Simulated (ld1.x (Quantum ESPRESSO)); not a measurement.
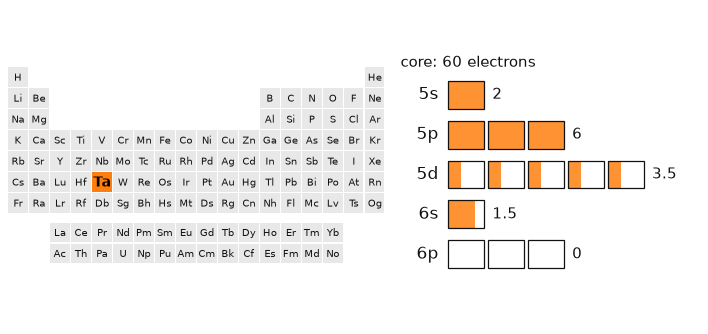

Left, the place of tantalum in the periodic table; right, the valence shells of the reference configuration: a box for each of the 2l + 1 orbitals, shaded by the share of the shell that is filled, with the electron count at the right.

# Ta: pseudopotential generation (part 1 of 2)

- system: tantalum (Ta, Z = 73), core [Kr] 4d10 4f14, reference valence 5s2 5p6 5d3.5 6s1.5 6p0, valence charge 13.
- method: PAW potential, PBE, fully relativistic, made with ld1.x (Quantum ESPRESSO) 7.5

### Input file
```
 &input
   title='Ta', zed=73., rel=2, dft='PBE', iswitch=3,
   config='[Xe] 4f14 5d3.5 6s1.5 6p0', rel_dist='average',
   nld=5, rlderiv=2.80, eminld=-7.0, emaxld=5.0, deld=0.02
 /
 &inputp
   pseudotype=3, lpaw=.true., tm=.true., lloc=-1, rcloc=2.28,
   nlcc=.true., new_core_ps=.true., rcore=1.05,
   which_augfun='PSQ', rmatch_augfun_nc=.true.,
   file_pseudopw='Ta.UPF', file_wfcaegen='ae.wfc', file_wfcncgen='nc.wfc', file_beta='beta', file_chi='chi', file_wfcusgen='us.wfc'
 /
6
5S  1  0   2.00   0.00  1.84  2.06  0.0
6S  2  0   1.50   0.00  1.84  2.06  0.0
5P  2  1   6.00   0.00  1.94  2.46  0.0
6P  3  1   0.00   0.00  1.94  2.46  0.0
5D  3  2   3.50   0.00  2.28  2.58  0.0
5D  3  2   0.00   1.00  2.28  2.58  0.0
 &test
   configts(1)='5s2 5p6 5d3.5 6s1.5 6p0'
 /
```

### Input of the test run
```
 &input
   title='Ta', zed=73., rel=2, dft='PBE', iswitch=2,
   config='[Xe] 4f14 5d3.5 6s1.5 6p0', rel_dist='average'
 /
 &test
   file_pseudo='Ta.UPF', nconf=8,
   configts(1)='5s2 5p6 5d3.5 6s1.5 6p0',
   configts(2)='5s2 5p6 5d3 6s2 6p0',
   configts(3)='5s2 5p6 5d3 6s1 6p0',
   configts(4)='5s2 5p6 5d3 6s0 6p0',
   configts(5)='5s2 5p6 5d1 6s0 6p0',
   configts(6)='5s2 5p6 5d4 6s0 6p0',
   configts(7)='5s2 5p6 5d2 6s2 6p0',
   configts(8)='5s1 5p6 5d3 6s2 6p0'
 /
```

Hardware: 1 CPU thread, shared host.

Run as:
```bash
ld1.x < Ta.in > Ta.out
```

### Output
```
     Program LD1 v.7.5
     --------------------------- All-electron run ----------------------------

     Ta
     dirac relativistic calculation

     atomic number is 73.00
     dft =PBE   lsd =0 sic =0 latt =0  beta=0.20 tr2=1.0E-14
     Exchange-correlation= PBE
                           (   1   4   3   4   0   0   0)
     mesh =1273 r(mesh) = 100.43799 a.u. xmin = -7.00 dx = 0.01250
     1 Ry =  13.60569312 eV, c = 137.03599908

     n l j   nl                  e(Ry)          e(Ha)          e(eV)
     Spin orbit split results
     1 0 0.5 1S 1( 2.00)     -4944.8895     -2472.4448    -67278.6497
     2 0 0.5 2S 1( 2.00)      -848.9465      -424.4733    -11550.5058
     2 1 0.5 2P 1( 2.00)      -811.2357      -405.6179    -11037.4246
     2 1 1.5 2P 1( 4.00)      -717.8688      -358.9344     -9767.1027
     3 0 0.5 3S 1( 2.00)      -194.4161       -97.2080     -2645.1656
     3 1 0.5 3P 1( 2.00)      -177.6780       -88.8390     -2417.4326
     3 1 1.5 3P 1( 4.00)      -157.5774       -78.7887     -2143.9504
     4 0 0.5 4S 1( 2.00)       -39.5846       -19.7923      -538.5753
     4 1 0.5 4P 1( 2.00)       -32.6874       -16.3437      -444.7341
     4 1 1.5 4P 1( 4.00)       -28.0595       -14.0297      -381.7683
     3 2 1.5 3D 1( 4.00)      -129.3590       -64.6795     -1760.0194
     3 2 2.5 3D 1( 6.00)      -124.9816       -62.4908     -1700.4611
     5 0 0.5 5S 1( 2.00)        -5.2876        -2.6438       -71.9412
     5 1 0.5 5P 1( 2.00)        -3.2953        -1.6477       -44.8350
     5 1 1.5 5P 1( 4.00)        -2.6552        -1.3276       -36.1253
     4 2 1.5 4D 1( 4.00)       -16.7378        -8.3689      -227.7288
     4 2 2.5 4D 1( 6.00)       -15.8877        -7.9438      -216.1630
     4 3 2.5 4F 1( 6.00)        -1.8256        -0.9128       -24.8379
     4 3 3.5 4F 1( 8.00)        -1.6799        -0.8400       -22.8566
     5 2 1.5 5D 1( 1.40)        -0.2518        -0.1259        -3.4266
     5 2 2.5 5D 1( 2.10)        -0.2111        -0.1055        -2.8718
     6 0 0.5 6S 1( 1.50)        -0.3814        -0.1907        -5.1894
     6 1 0.5 6P 1( 0.00)        -0.1170        -0.0585        -1.5913
     6 1 1.5 6P 1( 0.00)        -0.0875        -0.0438        -1.1907
     Averaged results
     1 0     1S 1( 2.00)     -4944.8895     -2472.4448    -67278.6497
     2 0     2S 1( 2.00)      -848.9465      -424.4733    -11550.5058
     2 1     2P 1( 6.00)      -748.9911      -374.4956    -10190.5433
     3 0     3S 1( 2.00)      -194.4161       -97.2080     -2645.1656
     3 1     3P 1( 6.00)      -164.2776       -82.1388     -2235.1111
     4 0     4S 1( 2.00)       -39.5846       -19.7923      -538.5753
     4 1     4P 1( 6.00)       -29.6021       -14.8010      -402.7569
     3 2     3D 1(10.00)      -126.7326       -63.3663     -1724.2844
     5 0     5S 1( 2.00)        -5.2876        -2.6438       -71.9412
     5 1     5P 1( 6.00)        -2.8685        -1.4343       -39.0286
     4 2     4D 1(10.00)       -16.2277        -8.1139      -220.7894
     4 3     4F 1(14.00)        -1.7423        -0.8712       -23.7057
     5 2     5D 1( 3.50)        -0.2274        -0.1137        -3.0937
     6 0     6S 1( 1.50)        -0.3814        -0.1907        -5.1894
     6 1     6P 1( 0.00)        -0.0973        -0.0487        -1.3243

     final scf error:  1.1E-15 reached in  28 iterations

     Etot =  -31251.730460 Ry,  -15625.865230 Ha, -425201.454202 eV

     Ekin =   35090.646065 Ry,   17545.323032 Ha,  477432.561848 eV
     Encl =  -77958.914429 Ry,  -38979.457215 Ha,-1060685.065926 eV
     Eh   =   12251.298030 Ry,    6125.649015 Ha,  166687.401348 eV
     Exc  =    -634.760125 Ry,    -317.380063 Ha,   -8636.351471 eV

     normalization and overlap integrals

     s(1S/1S) =  1.000000  <r> =   0.0187  <r2> =    0.0005  r(max) =   0.0116
     s(2S/2S) =  1.000000  <r> =   0.0783  <r2> =    0.0073  r(max) =   0.0670
     s(2P/2P) =  1.000000  <r> =   0.0649  <r2> =    0.0052  r(max) =   0.0503
     s(2P/2P) =  1.000000  <r> =   0.0727  <r2> =    0.0064  r(max) =   0.0570
     s(3S/3S) =  1.000000  <r> =   0.2043  <r2> =    0.0478  r(max) =   0.1891
     s(3P/3P) =  1.000000  <r> =   0.1943  <r2> =    0.0440  r(max) =   0.1776
     s(3P/3P) =  1.000000  <r> =   0.2088  <r2> =    0.0506  r(max) =   0.1915
     s(4S/4S) =  1.000000  <r> =   0.4586  <r2> =    0.2377  r(max) =   0.4315
     s(4P/4P) =  1.000000  <r> =   0.4644  <r2> =    0.2458  r(max) =   0.4315
     s(4P/4P) =  1.000000  <r> =   0.4975  <r2> =    0.2818  r(max) =   0.4593
     s(3D/3D) =  1.000000  <r> =   0.1829  <r2> =    0.0393  r(max) =   0.1491
     s(3D/3D) =  1.000000  <r> =   0.1874  <r2> =    0.0411  r(max) =   0.1529
     s(5S/5S) =  1.000000  <r> =   1.1020  <r2> =    1.3664  r(max) =   0.9847
     s(5P/5P) =  1.000000  <r> =   1.2226  <r2> =    1.6980  r(max) =   1.0613
     s(5P/5P) =  1.000000  <r> =   1.3310  <r2> =    2.0157  r(max) =   1.1584
     s(4D/4D) =  1.000000  <r> =   0.5165  <r2> =    0.3095  r(max) =   0.4536
     s(4D/4D) =  1.000000  <r> =   0.5279  <r2> =    0.3233  r(max) =   0.4651
     s(4F/4F) =  1.000000  <r> =   0.6343  <r2> =    0.5124  r(max) =   0.4369
     s(4F/4F) =  1.000000  <r> =   0.6453  <r2> =    0.5318  r(max) =   0.4424
     s(5D/5D) =  1.000000  <r> =   2.2559  <r2> =    6.3457  r(max) =   1.5637
     s(5D/5D) =  1.000000  <r> =   2.3828  <r2> =    7.1327  r(max) =   1.6234
     s(6S/6S) =  1.000000  <r> =   3.3506  <r2> =   12.8470  r(max) =   2.8138
     s(6P/6P) =  1.000000  <r> =   4.7252  <r2> =   26.2190  r(max) =   3.7045
     s(6P/6P) =  1.000000  <r> =   5.2760  <r2> =   32.7283  r(max) =   4.0941

     ------------------------ End of All-electron run ------------------------

     --------------------- Generating PAW atomic setup --------------------

      Generating local potential from pseudized AE potential:
      Matching radius rcloc =   2.2800

      Local pseudo, rcloc= 2.304 Estimated cut-off energy=     4.69 Ry

      Computing core charge for nlcc:

       r > 1.06 : true rho core
      Core charge pseudized with two Bessel functions
      Integrated core pseudo-charge :  16.53

     Fully relativistic calculation: |psi|^2

     Wfc 5S LC norm =  0.99960287 SC norm =  0.00039712 missing  0.00000001
     Speed at rcutus      0.452 a.u.,  v/c =  0.003296,  (v/c)^2 = -0.00001087

     Wfc 6S LC norm =  0.99995801 SC norm =  0.00003968 missing  0.00000231
     Speed at rcutus      0.605 a.u.,  v/c =  0.004413,  (v/c)^2 =  0.00001948

     Wfc 5P LC norm =  0.99967844 SC norm =  0.00032154 missing  0.00000002
     Speed at rcutus      0.277 a.u.,  v/c =  0.002022,  (v/c)^2 = -0.00000409

     Wfc 5P LC norm =  0.99972633 SC norm =  0.00027355 missing  0.00000013
     Speed at rcutus      0.310 a.u.,  v/c =  0.002259,  (v/c)^2 = -0.00000510

     Wfc 6P LC norm =  0.99998016 SC norm =  0.00001952 missing  0.00000032
     Speed at rcutus      0.390 a.u.,  v/c =  0.002844,  (v/c)^2 =  0.00000809

     Wfc 6P LC norm =  0.99998421 SC norm =  0.00001306 missing  0.00000272
     Speed at rcutus      0.309 a.u.,  v/c =  0.002252,  (v/c)^2 =  0.00000507

     Wfc 5D LC norm =  0.99989719 SC norm =  0.00010279 missing  0.00000002
     Speed at rcutus      0.473 a.u.,  v/c =  0.003451,  (v/c)^2 =  0.00001191

     Wfc 5D LC norm =  0.99990685 SC norm =  0.00008969 missing  0.00000345
     Speed at rcutus      0.494 a.u.,  v/c =  0.003601,  (v/c)^2 =  0.00001297
      Wfc-us  5S rcutus= 2.085  Estimated cut-off energy=    13.24 Ry
      Wfc-us  6S rcutus= 2.085  Estimated cut-off energy=    26.97 Ry
      Wfc-us  5P rcutus= 2.483  Estimated cut-off energy=    14.48 Ry
      Wfc-us  5P rcutus= 2.483  Estimated cut-off energy=    14.24 Ry
      Wfc-us  6P rcutus= 2.483  Estimated cut-off energy=    11.05 Ry
      Wfc-us  6P rcutus= 2.483  Estimated cut-off energy=    26.70 Ry
      Wfc-us  5D rcutus= 2.610  Estimated cut-off energy=    16.95 Ry
      Wfc-us  5D rcutus= 2.610  Estimated cut-off energy=    16.88 Ry
      Wfc-us  5D rcutus= 2.610  Estimated cut-off energy=    29.52 Ry
      Wfc-us  5D rcutus= 2.610  Estimated cut-off energy=    28.83 Ry

     Required augmentation: PSQ   radius:    2.580000

     Q pseudized with Bessel functions
     Expected ecutrho=      94.3003 due to l1=  1   l2=  2

     Estimated PAW energy = -730.965903 Ryd

     The PAW screened D coefficients
    -0.87187     1.64577     0.00000     0.00000     0.00000     0.00000
     0.00000     0.00000     0.00000     0.00000
     1.64577     0.81275     0.00000     0.00000     0.00000     0.00000
     0.00000     0.00000     0.00000     0.00000
     0.00000     0.00000    -2.68731     0.00000    -0.32320     0.00000
     0.00000     0.00000     0.00000     0.00000
     0.00000     0.00000     0.00000    -1.81676     0.00000     0.21951
     0.00000     0.00000     0.00000     0.00000
     0.00000     0.00000    -0.32320     0.00000     0.06091     0.00000
     0.00000     0.00000     0.00000     0.00000
     0.00000     0.00000     0.00000     0.21951     0.00000    -0.17050
     0.00000     0.00000     0.00000     0.00000
     0.00000     0.00000     0.00000     0.00000     0.00000     0.00000
    -0.34859     0.00000    -0.20547     0.00000
     0.00000     0.00000     0.00000     0.00000     0.00000     0.00000
     0.00000    -0.29306     0.00000    -0.17474
     0.00000     0.00000     0.00000     0.00000     0.00000     0.00000
    -0.20547     0.00000    -0.58815     0.00000
     0.00000     0.00000     0.00000     0.00000     0.00000     0.00000
     0.00000    -0.17474     0.00000    -0.39694

     The PAW descreened D coefficients (US)
     0.00007    -1.17889     0.00000     0.00000     0.00000     0.00000
     0.00000     0.00000     0.00000     0.00000
    -1.17889    -1.96635     0.00000     0.00000     0.00000     0.00000
     0.00000     0.00000     0.00000     0.00000
     0.00000     0.00000     1.71119     0.00000     0.77795     0.00000
     0.00000     0.00000     0.00000     0.00000
     0.00000     0.00000     0.00000     1.35274     0.00000    -0.46334
     0.00000     0.00000     0.00000     0.00000
     0.00000     0.00000     0.77795     0.00000     0.26798     0.00000
     0.00000     0.00000     0.00000     0.00000
     0.00000     0.00000     0.00000    -0.46334     0.00000    -1.83379
     0.00000     0.00000     0.00000     0.00000
     0.00000     0.00000     0.00000     0.00000     0.00000     0.00000
     2.22160     0.00000     0.53676     0.00000
     0.00000     0.00000     0.00000     0.00000     0.00000     0.00000
     0.00000     1.32643     0.00000     0.54784
     0.00000     0.00000     0.00000     0.00000     0.00000     0.00000
     0.53676     0.00000    -1.71720     0.00000
     0.00000     0.00000     0.00000     0.00000     0.00000     0.00000
     0.00000     0.54784     0.00000    -0.28008

     ------------------- End of pseudopotential generation -------------------
```

(Continued in part 2.) Outcome of the run: generated, with a spurious state above the valence levels.

Time and hardware: the run behind this took 2.5 s on one thread (processor not recorded).
